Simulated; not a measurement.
# Y2NOS MXene monolayer in a perpendicular field

Wanted: the out-of-plane response of the Y2NOS MXene monolayer. A positive field points along +c.

Program: an electronic-structure code. Level of theory: plane-wave DFT, PBE-D3(BJ), built-in PAW (set soft_1); PAW set soft_1. Results are calculated unless marked as measured.

## 1. The starting structure

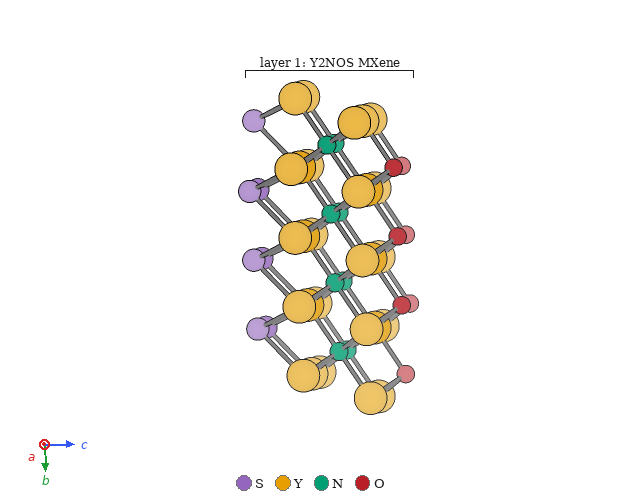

The cell as given, from the side, with the c axis across the page (sulfur purple, yttrium orange, nitrogen teal, oxygen red). 1×3×1 cells are drawn. Some periodic images of atoms are drawn too.

The cell holds 5 atoms: 1 S, 2 Y, 1 N and 1 O. Cell: a = 3.406 Å, b = 3.406 Å, c = 42.847 Å, α = 90.0°, β = 90.0°, γ = 120.0°. Vacuum lies along c.

## 2. Relaxing the slab

The starting cell is a guess, so the in-plane lattice and the atoms are relaxed first, with the slab cut off from its images along the normal.

The input, input.yaml:

```yaml
crystal:
  lattice:
    - [3.40626, 0.0, 0.0]
    - [-1.70313, 2.9499076919, 0.0]
    - [0.0, 0.0, 42.8471825095]
  atoms:
    - { symbol: S, position: [0.3333333333, 0.6666666667, 0.430600075] }
    - { symbol: "Y", position: [0.6666666667, 0.3333333333, 0.4757957717], spin: 1.0 }
    - { symbol: "N", position: [0.0, 0.0, 0.5071635155] }
    - { symbol: "Y", position: [0.3333333333, 0.6666666667, 0.5385312594], spin: 1.0 }
    - { symbol: O, position: [0.6666666667, 0.3333333333, 0.569399925] }
  periodic: [true, true, false]
magnetization:
  spin_polarized: true
kpoints:
  mp_grid: { grid: [12, 12, 1] }
hamiltonian:
  xc: pbe
  dispersion: d3bj
  pseudopotentials: { kind: paw, paw: { folder: soft_1 } }
scf:
  occupations: { method: fermi_dirac, width: 0.05 }
  convergence: { dr2_threshold: 1.0e-09 }
relax:
  f_tol: 0.004
  max_steps: 90
  cell: {}
output:
  write_potential: true
  write_density: true
  volumetric_format: npy
```

The run is started by

```
$ dft run input.yaml --threads 2 --pin off --max-ram 3072MiB --backend cpu --events-out ev --progress --plain --runs-dir out
```

Numbers of over 12 decimals in the logs are rounded to 6 here.

What it wrote:

```text
Warning: relax.cell: scf.convergence.dr2_threshold = 1e-9 eV is looser than the 1.96608402928e-10 eV advised for a relaxation that steers and ends on the stress (1e-10 eV for each atom of the cell: 5, times the square of relax.cell.stress_2d_tol = 0.05 N/m over 15.9 Å (the atoms' height at the walk's start and 5 Å past either face), 3.135e-2 GPa, over a crystal's default 0.05). What an SCF threshold leaves in a stress goes as its square root, and in the free energy as the threshold itself, and one threshold admits the most on a small cell: [figures from the program's tests cut] Set scf.convergence.dr2_threshold to 1.96608402928e-10 eV or tighter. [rest of the remark cut]
Engine: dft, aarch64-unknown-linux-gnu
Pseudopotentials: kind: paw
Pseudopotential: S, paw, valence charge 6, recommended cutoff 420 eV (normal), soft_1/S.paw
Pseudopotential: Y, paw, valence charge 11, recommended cutoff 420 eV (normal), soft_1/Y.paw
Pseudopotential: N, paw, valence charge 5, recommended cutoff 420 eV (normal), soft_1/N.paw
Pseudopotential: O, paw, valence charge 6, recommended cutoff 420 eV (normal), soft_1/O.paw
Functional definition: PBE
  parameter kappa = 0.804
  parameter beta = 0.066725
  exchange = pbe_x(kappa = kappa, mu = beta*pi^2/3)
  correlation = pbe_c(beta = beta)
Crystal: 5 atoms, lattice volume = 430.535 Å³
Basis set: ecut = 420 eV, 8423 PW (Γ), exchange–correlation on 48×48×576 points (8 copies of the dense FFT grid, shifted against one another)
Bands: 26, of which v1, the nominal top of the filled ones, is band 20 counted from 1 (19 counted from 0)
Symmetry: 6 space group operations
Space group: P3m1 (ITA 156), of the structure as read, at distance tolerance 7.6e-5 Å
Magnetic group: BNS 156.49 (UNI 1279), of the structure as read, at distance tolerance 7.6e-5 Å
k-points: 19 of 144 (time reversal used)
Non-local potential: S, projectors of the file, l = 0: 2, l = 1: 2, l = 2: 1
Non-local potential: Y, projectors of the file, l = 0: 3, l = 1: 2, l = 2: 2, l = 3: 1
Non-local potential: N, projectors of the file, l = 0: 2, l = 1: 2, l = 2: 1
Non-local potential: O, projectors of the file, l = 0: 2, l = 1: 2, l = 2: 1
PAW form: soft (Blöchl's): semilocal exchange-correlation on the pseudo side does not see the compensation charge
PAW one-centre angular grid: S, 110 points (default); XC on 64 Gauss nodes
PAW one-centre angular grid: Y, 590 points (default); XC on 64 Gauss nodes
PAW one-centre angular grid: N, 110 points (default); XC on 64 Gauss nodes
PAW one-centre angular grid: O, 110 points (default); XC on 64 Gauss nodes
Initial density: superposition of atomic densities (neutral atoms: chi_scale 0, normalization atom)
Starting moments: Σ|m| = 2 μB on 2 of 5 sites
Initial wavefunctions: pseudopotential atomic-orbital guess
Functional: x = pbe(κ = 0.804, μ = 0.219515), c = pbe(β = 0.066725)
SCF iter   1: F=—  HF=-9562.343548 eV  |F-HF|=—  |Δ(HF+E_count)|=         —  Δρ=3.09e-2 (↑3.00e-2 ↓3.09e-2)  dr2=3.74e1  dr2_m=1.77e-1  M=0.246 μB ∫|m|=0.471 μB  β_m=0.30  ethr=3.10e-3  ⟨swp⟩=13.3  Hψ=7711  notcnv=0
Mixer restart at iter 1: flushing history
preconditioner: auto → LDOS  [metal: Δε(μ)=0.039 eV  Ē_g=9.362 eV  σ=0.050 eV  W_gap=0.19  n_scr=24 (ndim 8)  ℏωp=8.2 eV  f_vac=0.772  D(μ)=1.97/eV (n_scr^D=12)]
spin=Collinear: LDOS preconditioning applied to the charge; magnetization (m = ρ↑ − ρ↓) channel mixes plain (no charge-response kernel on spin).
SCF iter   2: F=—  HF=-9557.556166 eV  |F-HF|=—  |Δ(HF+E_count)|=    4.79e0  Δρ=2.30e-2 (↑1.47e-2 ↓2.30e-2)  dr2=2.57e1  dr2_m=1.74e-1  M=0.552 μB ∫|m|=0.736 μB  β_m=0.26  ethr=3.10e-3  ⟨swp⟩=5.7  Hψ=3352  notcnv=0  defer=52
SCF iter   3: F=—  HF=-9557.712678 eV  |F-HF|=—  |Δ(HF+E_count)|=   1.57e-1  Δρ=1.17e-2 (↑9.98e-3 ↓1.17e-2)  dr2=9.16e0  dr2_m=8.30e-2  M=0.113 μB ∫|m|=0.365 μB  β_m=0.54  ethr=3.10e-3  ⟨swp⟩=2.8  Hψ=1958  notcnv=0  defer=54
SCF iter   4: F=—  HF=-9557.539961 eV  |F-HF|=—  |Δ(HF+E_count)|=   1.73e-1  Δρ=9.13e-3 (↑9.13e-3 ↓7.28e-3)  dr2=1.61e0  dr2_m=1.80e-2  M=0.152 μB ∫|m|=0.248 μB  β_m=0.42  ethr=3.10e-3  ⟨swp⟩=4.4  Hψ=2268  notcnv=0  defer=62
SCF iter   5: F=—  HF=-9557.444290 eV  |F-HF|=—  |Δ(HF+E_count)|=   9.57e-2  Δρ=8.63e-3 (↑4.29e-3 ↓8.63e-3)  dr2=1.11e1  dr2_m=4.40e-2  M=0.329 μB ∫|m|=0.390 μB  β_m=0.60  ethr=3.10e-3  ⟨swp⟩=2.7  Hψ=1768  notcnv=0  defer=67  recentre
SCF iter   6: F=—  HF=-9557.344593 eV  |F-HF|=—  |Δ(HF+E_count)|=   9.97e-2  Δρ=2.45e-3 (↑2.45e-3 ↓1.89e-3)  dr2=9.44e-1  dr2_m=8.66e-3  M=0.212 μB ∫|m|=0.243 μB  β_m=0.50  ethr=3.10e-3  ⟨swp⟩=1.9  Hψ=1134  notcnv=0  defer=68
SCF iter   7: F=—  HF=-9557.322249 eV  |F-HF|=—  |Δ(HF+E_count)|=         —  Δρ=2.34e-3 (↑1.24e-3 ↓2.34e-3)  dr2=5.01e-1  dr2_m=9.57e-3  M=0.226 μB ∫|m|=0.233 μB  β_m=0.50  ethr=2.42e-3  ⟨swp⟩=2.4  Hψ=1593  notcnv=0  defer=64
SCF iter   8: F=—  HF=-9557.322204 eV  |F-HF|=—  |Δ(HF+E_count)|=   4.54e-5  Δρ=2.80e-3 (↑1.06e-3 ↓2.80e-3)  dr2=4.34e-1  dr2_m=1.25e-2  M=0.275 μB ∫|m|=0.277 μB  β_m=0.06  ethr=1.28e-3  ⟨swp⟩=1.8  Hψ=1122  notcnv=0  defer=63
SCF iter   9: F=—  HF=-9557.323934 eV  |F-HF|=—  |Δ(HF+E_count)|=   1.73e-3  Δρ=2.81e-3 (↑1.14e-3 ↓2.81e-3)  dr2=3.36e-1  dr2_m=1.33e-2  M=0.329 μB ∫|m|=0.330 μB  β_m=0.53  ethr=1.11e-3  ⟨swp⟩=1.1  Hψ=996  notcnv=0  defer=63
SCF iter  10: F=—  HF=-9557.328309 eV  |F-HF|=—  |Δ(HF+E_count)|=   4.38e-3  Δρ=3.20e-3 (↑7.50e-4 ↓3.20e-3)  dr2=4.96e-1  dr2_m=1.17e-2  M=0.387 μB ∫|m|=0.392 μB  β_m=0.30  ethr=8.61e-4  ⟨swp⟩=1.2  Hψ=1012  notcnv=0  defer=63
SCF iter  11: F=—  HF=-9557.324143 eV  |F-HF|=—  |Δ(HF+E_count)|=   4.17e-3  Δρ=7.19e-4 (↑5.44e-4 ↓7.19e-4)  dr2=9.08e-3  dr2_m=9.79e-4  M=0.305 μB ∫|m|=0.344 μB  β_m=0.55  ethr=8.61e-4  ⟨swp⟩=1.4  Hψ=1035  notcnv=0  defer=63
SCF iter  12: F=—  HF=-9557.326379 eV  |F-HF|=—  |Δ(HF+E_count)|=         —  Δρ=3.42e-4 (↑3.42e-4 ↓2.91e-4)  dr2=2.81e-3  dr2_m=2.67e-4  M=0.307 μB ∫|m|=0.361 μB  β_m=0.55  ethr=2.33e-5  ⟨swp⟩=2.3  Hψ=1705  notcnv=0  defer=62
SCF iter  13: F=—  HF=-9557.326454 eV  |F-HF|=—  |Δ(HF+E_count)|=   7.46e-5  Δρ=2.14e-4 (↑1.51e-4 ↓2.14e-4)  dr2=9.37e-5  dr2_m=1.07e-4  M=0.312 μB ∫|m|=0.363 μB  β_m=0.75  ethr=7.21e-6  ⟨swp⟩=2.1  Hψ=1305  notcnv=0  defer=62
SCF iter  14: F=—  HF=-9557.326562 eV  |F-HF|=—  |Δ(HF+E_count)|=   1.08e-4  Δρ=1.11e-4 (↑1.11e-4 ↓5.92e-5)  dr2=4.55e-5  dr2_m=2.37e-5  M=0.310 μB ∫|m|=0.367 μB  β_m=0.73  ethr=2.40e-7  ⟨swp⟩=3.7  Hψ=2178  notcnv=0  defer=62
[...]
preconditioner: auto → LDOS  [metal: Δε(μ)=0.071 eV  Ē_g=14.930 eV  σ=0.050 eV  W_gap=0.34  n_scr=24 (ndim 8)  ℏωp=10.3 eV  f_vac=0.787  D(μ)=2.40/eV (n_scr^D=12)]
spin=Collinear: LDOS preconditioning applied to the charge; magnetization (m = ρ↑ − ρ↓) channel mixes plain (no charge-response kernel on spin).
SCF iter   2: F=—  HF=-9558.936110 eV  |F-HF|=—  |Δ(HF+E_count)|=   2.54e-4  Δρ=1.58e-6 (↑1.58e-6 ↓1.57e-6)  dr2=2.46e-8  dr2_m=2.89e-12  M=-0.000 μB ∫|m|=0.000 μB  β_m=0.36  ethr=6.78e-11  ⟨swp⟩=5.8  Hψ=3764  notcnv=0
SCF iter   3: F=—  HF=-9558.936105 eV  |F-HF|=—  |Δ(HF+E_count)|=   5.35e-6  Δρ=1.58e-6 (↑1.58e-6 ↓1.58e-6)  dr2=6.42e-9  dr2_m=2.85e-12  M=-0.000 μB ∫|m|=0.000 μB  β_m=0.68  ethr=6.30e-11  ⟨swp⟩=2.1  Hψ=1182  notcnv=0
SCF iter   4: F=—  HF=-9558.936139 eV  |F-HF|=—  |Δ(HF+E_count)|=   3.41e-5  Δρ=6.08e-7 (↑6.08e-7 ↓6.08e-7)  dr2=1.37e-8  dr2_m=1.40e-12  M=-0.000 μB ∫|m|=0.000 μB  β_m=0.67  ethr=1.65e-11  ⟨swp⟩=4.7  Hψ=2583  notcnv=0
SCF iter   5: F=—  HF=-9558.936140 eV  |F-HF|=—  |Δ(HF+E_count)|=   8.48e-7  Δρ=3.30e-7 (↑3.29e-7 ↓3.30e-7)  dr2=4.09e-9  dr2_m=1.21e-12  M=-0.000 μB ∫|m|=0.000 μB  β_m=0.74  ethr=1.65e-11  ⟨swp⟩=2.7  Hψ=1401  notcnv=0
iter 6 met the thresholds in force, and the SCF goes on: an eigenvalue changes by 1.29 meV, over its tolerance of 0.05 meV (output.eigenvalues, Limitations)
SCF iter   6: F=-9558.936140 eV  HF=-9558.936140 eV  |F-HF|=3.19e-8  |Δ(HF+E_count)|=   1.71e-7  Δρ=1.25e-7 (↑1.25e-7 ↓1.25e-7)  dr2=6.41e-10  dr2_m=1.07e-12  M=-0.000 μB ∫|m|=0.000 μB  β_m=0.81  ethr=2.56e-12  ⟨swp⟩=15.4  Hψ=8639  notcnv=0
iter 7 met the thresholds in force, and the SCF goes on: an eigenvalue changes by 0.06 meV, over its tolerance of 0.05 meV (output.eigenvalues, Limitations)
SCF iter   7: F=-9558.936140 eV  HF=-9558.936140 eV  |F-HF|=2.07e-10  |Δ(HF+E_count)|=   3.20e-8  Δρ=6.72e-8 (↑6.72e-8 ↓6.60e-8)  dr2=1.84e-10  dr2_m=9.28e-13  M=-0.000 μB ∫|m|=0.000 μB  β_m=1.00  ethr=1.64e-12  ⟨swp⟩=8.7  Hψ=5816  notcnv=0
Mixer restart at iter 7: flushing history
SCF iter   8: F=-9558.936140 eV  HF=-9558.936140 eV  |F-HF|=2.37e-9  |Δ(HF+E_count)|=  6.15e-10  Δρ=1.33e-7 (↑1.21e-7 ↓1.33e-7)  dr2=2.49e-9  dr2_m=7.37e-13  M=-0.000 μB ∫|m|=0.000 μB  β_m=1.00  ethr=1.00e-12  ⟨swp⟩=3.0  Hψ=1585  notcnv=0  κ⁻¹=1.0e0(r=1)
SCF iter   9: F=-9558.936140 eV  HF=-9558.936140 eV  |F-HF|=4.94e-9  |Δ(HF+E_count)|=  2.36e-11  Δρ=1.97e-7 (↑1.97e-7 ↓1.86e-7)  dr2=5.00e-9  dr2_m=7.07e-13  M=-0.000 μB ∫|m|=0.000 μB  β_m=1.00  ethr=1.00e-12  ⟨swp⟩=2.9  Hψ=1651  notcnv=0  κ⁻¹=6.4e-2(r=2)
SCF iter  10: F=-9558.936140 eV  HF=-9558.936140 eV  |F-HF|=0.00e0  |Δ(HF+E_count)|=  3.26e-10  Δρ=2.95e-8 (↑2.95e-8 ↓2.39e-8)  dr2=1.68e-11  dr2_m=6.80e-13  M=-0.000 μB ∫|m|=0.000 μB  ethr=1.00e-12  ⟨swp⟩=9.3  Hψ=7291  notcnv=0
the starting moments were not kept: the SCF closed with an absolute magnetisation of 1.4e-5 μB, where they sum to 2 μB in size (2 sites). That is at most 0.1 of that sum. Measured as dr2_m measures the in/out step, that magnetisation stands 4.6e-11 eV from none, at or under the dr2_threshold of 1.0e-9 eV: it is no larger than a step whose dr2_m would equal this threshold.
SCF 12 converged in 10 iterations: F = -9558.936140 eV  dr2 = 1.68e-11
relax step  12: F+E_penalty+E_count = -9558.93613974 eV  Δ(F+E_penalty+E_count) = -8.202e-5 eV  max|allowed force component| = 2.149e-3 eV/Å  Δτ_max = 0.0000 Å  P = +0.009 N/m  Ω = 457.419 Å³  fix = [c, alpha, beta]  reactions: c +0.000 N/m  stress off target by 8.97e-3 N/m on what of the cell is left free  SCF on the basis re-selected at this cell (its energy is not comparable with the rows above)  (10 SCF iters)
basis re-selected at this cell: Δ(F+E_penalty+E_count) = -8.202e-5 eV, ΔP = +0.001 N/m vs the last step (what re-selecting the basis moved, of the pressure what is left beyond the Pulay correction that the steps carried, after the strain that the cell walked since its last selection, with what the two solves' SCF thresholds leave and, on support functions, any second-order correction that the steps lacked; it is no m [...]
WARN: The output density's exchange-correlation potential varies sharply where the density is thin. Do not read a vacuum level from v_tot or v_xc, or from such a field of the output density. On a cell that repeats whose density bears no net charge and no dipole along the vacuum's axis use v_es (v_loc + v_h of the components); under efield.dipole_correction with no amplitude use v_es + v_field, which holds any externa [...]
SCF converged after 10 iterations
an eigenvalue changed by more than its tolerance at an iteration that met the thresholds in force, so the SCF went on 2 times, its first undamped step at iteration 7: the last check found none over its tolerance
Magnetization: -0.0000 μB (19.5000 up, 19.5000 down)
Absolute magnetization: 0.0000 μB (∫|ρ↑−ρ↓|, with the PAW one-centre terms)
Spin contamination: 0.0000 ħ² per cell (⟨S²⟩ above its minimum at these occupations)
Per-site moments (μB) at R_I (Å): [(-1.0343158833984838e-5, 1.162053), (-1.216169418916669e-7, 0.959851), (-1.0625477360592912e-6, 0.959851), (-9.10948388670803e-9, 0.888737), (-1.2811110789291245e-7, 0.888737)]
Free energy (F): -9558.936140 eV
Harris-Foulkes:  -9558.936140 eV  (|F-HF|=0.00e0)
Internal energy: -9558.915630 eV  (E = F + TS)
E sigma→0 (E₀):  -9558.925885 eV
Entropy (-TS):   -0.020509 eV (-4.102 meV/atom)
Fermi energy:    -6.659205 eV
--- Per-component energies (eV) ---
  E_band       = -767.408056
  E_kinetic    = 1036.991711
  E_local      = -110781.546092  (includes V_loc(G=0)·N_el)
  E_nonlocal   = 173.538914
  E_hartree    = 54807.784415
  E_xc         = -580.363070
  E_vxc        = -664.368949  (∫ρ·V_xc dr)
  E_paw        = -6529.235864  (= ΣΔE_a)
  E_vpaw       = -147.594217  (= ΣTr[D̂ρ^β])
  E_aug_tail   = 0.001670  (compensation charges beyond the density's cutoff)
  E_ewald      = 52314.971331
  E_disp       = -1.058645  (pairwise vdW)
  E_smearing   = -0.020509  (= −TS)
  E_closure    = -0.000000  (closes the sum)
  Σ components = -9558.936140   (vs F -9558.936140, Δ=0.00e0)
--- Forces (eV/Å), atoms counted from 1 ---
  atom   1  S      0.00000000    -0.00000000     0.00070654
  atom   2  Y      0.00000000     0.00000000     0.00172528
  atom   3  N      0.00000000    -0.00000000    -0.00051712
  atom   4  Y      0.00000000     0.00000000     0.00023627
  atom   5  O     -0.00000000    -0.00000000    -0.00214897
  max |Σ_I F_I| component: 1.99e-6 eV/Å
--- 2D stress c σ (N/m, compression-positive) ---
        0.008965       0.000000       0.000000
        0.000000       0.008965      -0.000000
        0.000000      -0.000000       0.000000
  P = ½ c Tr σ = 0.0090 N/m
--- Band table (eV; the first three rows and the last of 38) ---
  k-point 0 ↑: bands = [... 16 lower, -7.6102, -7.2123, -5.7998, -5.7998, -2.3230, -2.0844, -2.0844, -2.0034, ... 2 higher]
  k-point 1 ↑: bands = [... 16 lower, -7.5936, -7.0124, -6.1732, -5.8972, -2.4406, -2.0570, -1.9881, -1.9504, ... 2 higher]
  k-point 2 ↑: bands = [... 16 lower, -7.5621, -7.0609, -6.8130, -6.1191, -2.8419, -2.0979, -1.7344, -1.5484, ... 2 higher]
  k-point 18 ↓: bands = [... 16 lower, -8.1092, -7.5945, -7.5491, -7.2133, -2.3002, -2.1857, -1.6137, -1.1292, ... 2 higher]
  the weakly bound empty levels are not read free of the cell's end (no_gap_told)
--- Relaxed structure (10 steps of the walk, 10 accepted, 2 SCFs on fresh bases) ---
  F+E_penalty+E_count = -9558.93613974 eV   max|allowed force component| = 2.149e-3 eV/Å   (the final SCF, on the basis selected at the relaxed cell)
  cell:  # Å, volume = 457.4186 Å³
    - [3.510997, 0, 0]
    - [-1.755499, 3.040613, 0]
    - [0, 0, 42.8471825095]
  atoms:
    - { symbol: S, position: [0.333333, 0.666667, 0.432346] }
    - { symbol: Y, position: [0.666667, 0.333333, 0.478003] }
    - { symbol: N, position: [0, 0, 0.504670] }
    - { symbol: Y, position: [0.333333, 0.666667, 0.544717] }
    - { symbol: O, position: [0.666667, 0.333333, 0.561754] }
```

Wall time 6.7 min (2 threads of Arm Neoverse V1, shared host); peak memory 0.83 GiB.

The steps of the relaxation:

| step | energy less that of the first step (eV) | largest force component (eV/Å) | volume (Å³) |
| --- | --- | --- | --- |
| 1 | 0.0000 | 5.5416 | 430.54 |
| 2 | -1.1729 | 2.1466 | 433.48 |
| 3 | -1.5378 | 0.7383 | 444.46 |
| 4 | -1.5969 | 0.1676 | 460.49 |
| 5 | -1.6013 | 0.1064 | 458.59 |
| 6 | -1.6020 | 0.0806 | 457.88 |
| 7 | -1.6026 | 0.0490 | 456.42 |
| 8 | -1.6027 | 0.0040 | 456.87 |
| 9 | -1.6027 | 0.0003 | 456.84 |
| 10* | -1.6095 | 0.0008 | 456.84 |
| 11 | -1.6095 | 0.0022 | 457.42 |
| 12* | -1.6096 | 0.0021 | 457.42 |

Relaxation steps marked * repeat the geometry before them on a plane-wave basis chosen anew for their cell, so energy and pressure can jump there.

The run keeps the 6 symmetry operations that it works with, so distortions that break them were not tested.

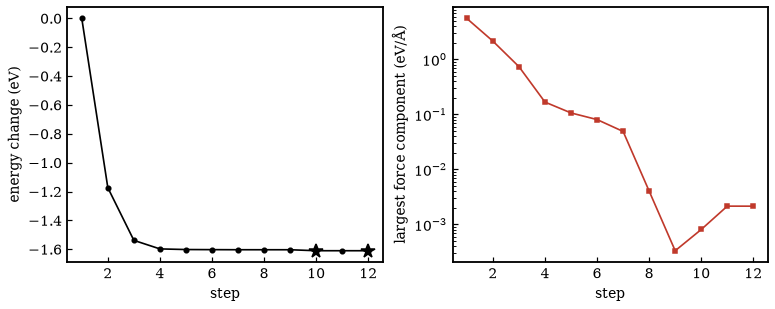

Energy and largest force along the relaxation. Stars mark steps on a basis chosen anew.

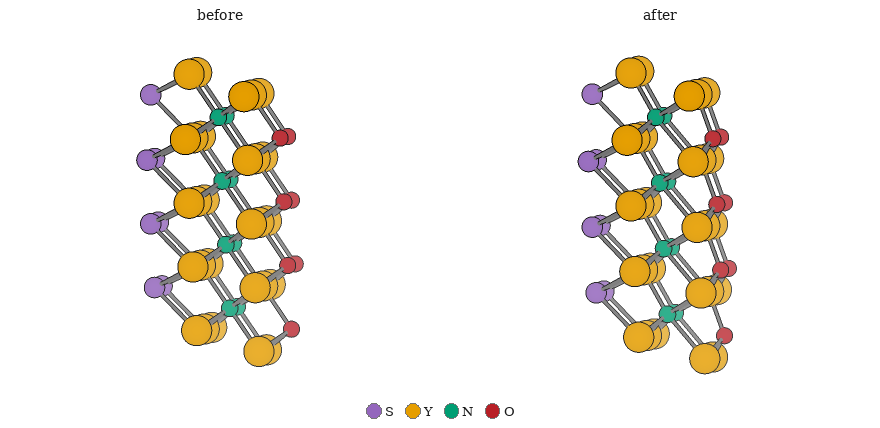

Before and after, at one scale.

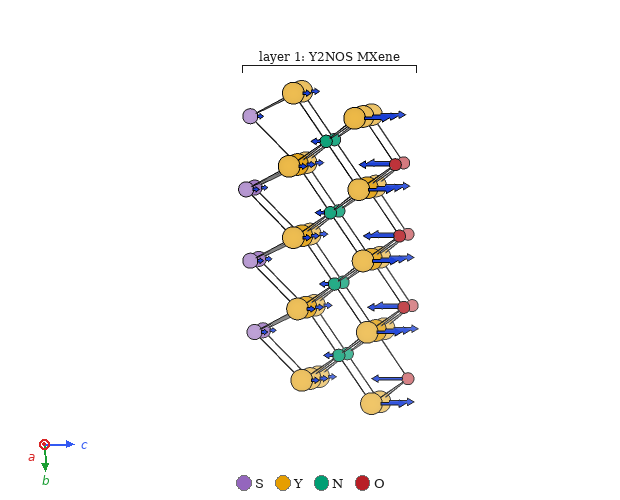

Displacements in the relaxation, exaggerated, measured against the changing cell; the longest in the cell stands for 0.33 Å. 1×3×1 cells are drawn. Some periodic images of atoms are drawn too.

| cell as run | before | after | change |
| --- | --- | --- | --- |
| a (Å) | 3.406 | 3.511 | +3.1 % |
| b (Å) | 3.406 | 3.511 | +3.1 % |

The atoms that moved most (Å, along periodic axes as changes of fractional coordinates times the final cell, across vacuum about the mean position):

| atom | dx | dy | dz | length |
| --- | --- | --- | --- | --- |
| O5 | 0.000 | 0.000 | -0.328 | 0.328 |
| Y4 | 0.000 | 0.000 | 0.265 | 0.265 |
| N3 | 0.000 | 0.000 | -0.107 | 0.107 |
| Y2 | 0.000 | 0.000 | 0.095 | 0.095 |
| S1 | 0.000 | 0.000 | 0.075 | 0.075 |

The relaxed structure:

```xyz
5
Lattice="3.5110 0.0000 0.0000 -1.7555 3.0406 0.0000 0.0000 0.0000 42.8472" Properties=species:S:1:pos:R:3
S     0.0000    2.0271   18.5248
Y     1.7555    1.0135   20.4811
N     0.0000    0.0000   21.6237
Y     0.0000    2.0271   23.3396
O     1.7555    1.0135   24.0696
```

This step gave:

```yaml
energy_at_zero_smearing: -9558.9259 eV
```

The lattice constant a goes from 3.406 to 3.511 Å.

[end of part 1 of 2]

[Logs are printed without paths, hosts, clocks, repeated set-up lines and the standing remarks that a program may print on its own settings, such as how far it seeks lower states.]

[Hosts, paths, dates, database ids (printed as entryN), source tags and the programs' standing remarks are cut or masked in the printed files.]

[Maps of the electrostatic potential energy from the program leave out the sawtooth potential of an applied field or a dipole correction, so their vacuum need not be flat; planar profiles and work functions include it.]
